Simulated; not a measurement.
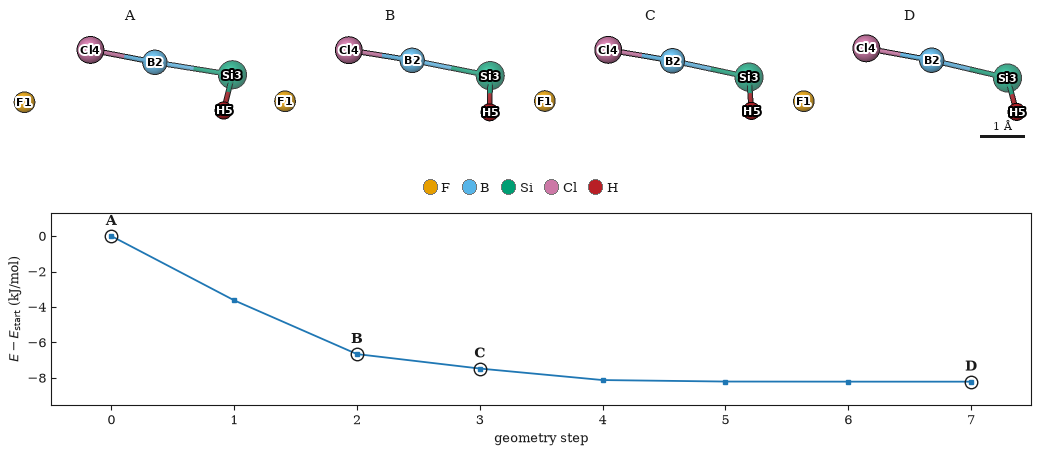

Frames of a relaxation of BSiHClF, marked on the history of the run. Style: ball-and-stick. Shown at a tilt.

The calculation used RKS PBE0-D4/def2-TZVP.

Input
```yaml
crystal:
  periodic: [false, false, false]
  atoms:
    - {symbol: F, position_ang: [-0.693700, -2.636107, 1.039790]}
    - {symbol: B, position_ang: [-0.234861, 0.366796, 0.151939]}
    - {symbol: Si, position_ang: [-0.144598, 1.670885, -1.260096]}
    - {symbol: Cl, position_ang: [-0.224507, -0.687109, 1.414076]}
    - {symbol: H, position_ang: [1.279375, 1.017076, -1.111231]}
basis:
  gaussian: {orbitals: def2-TZVP}
hamiltonian: {xc: pbe0, dispersion: d4}
relax: {f_tol: 0.005, max_steps: 200}
```

Command:
```bash
dft run in.yaml --threads 2 --pin off --events-out ev --progress --plain --max-ram 4352MiB
```

**Describe the path.**

The largest move after the best rigid fit is that of H5, 0.30 Å. By element the largest moves are H 0.30 Å, B 0.16 Å, Si 0.14 Å, Cl 0.12 Å, F 0.05 Å. Among the contacts that change: F1–Cl4 2.039 → 1.981 Å, Si3–H5 1.574 → 1.526 Å, B2–Cl4 1.644 → 1.597 Å, B2–Si3 1.924 → 1.952 Å. Among the angles between lasting bonds that change: B2–Si3–H5 72.0° → 85.1°, Si3–B2–Cl4 175.8° → 172.6°. Over 7 geometry steps the energy falls by 8.21 kJ/mol. Largest force component: 1.2 eV/Å at the start, 0.005 eV/Å at the end. From step 0 to 2: H5 moves most (0.14 Å), energy −6.66 kJ/mol. From step 2 to 3: B2 moves most (0.07 Å), energy −0.82 kJ/mol. From step 3 to 7: H5 moves most (0.12 Å), energy −0.74 kJ/mol.

```json
{"step": "0", "E − E(0), kJ/mol": "0.00", "largest force component, eV/Å": "1.2220"}
{"step": "1", "E − E(0), kJ/mol": "-3.63", "largest force component, eV/Å": "0.8111"}
{"step": "2", "E − E(0), kJ/mol": "-6.66", "largest force component, eV/Å": "0.2074"}
{"step": "3", "E − E(0), kJ/mol": "-7.47", "largest force component, eV/Å": "0.1873"}
{"step": "4", "E − E(0), kJ/mol": "-8.12", "largest force component, eV/Å": "0.0740"}
{"step": "5", "E − E(0), kJ/mol": "-8.20", "largest force component, eV/Å": "0.0394"}
{"step": "6", "E − E(0), kJ/mol": "-8.21", "largest force component, eV/Å": "0.0100"}
{"step": "7", "E − E(0), kJ/mol": "-8.21", "largest force component, eV/Å": "0.0050"}
```

Cost: the PBE0-D4/def2-TZVP run behind this (5 atoms in its input) took 36 s on 2 threads of Arm Neoverse N1. The host was shared, and the program was a development build.
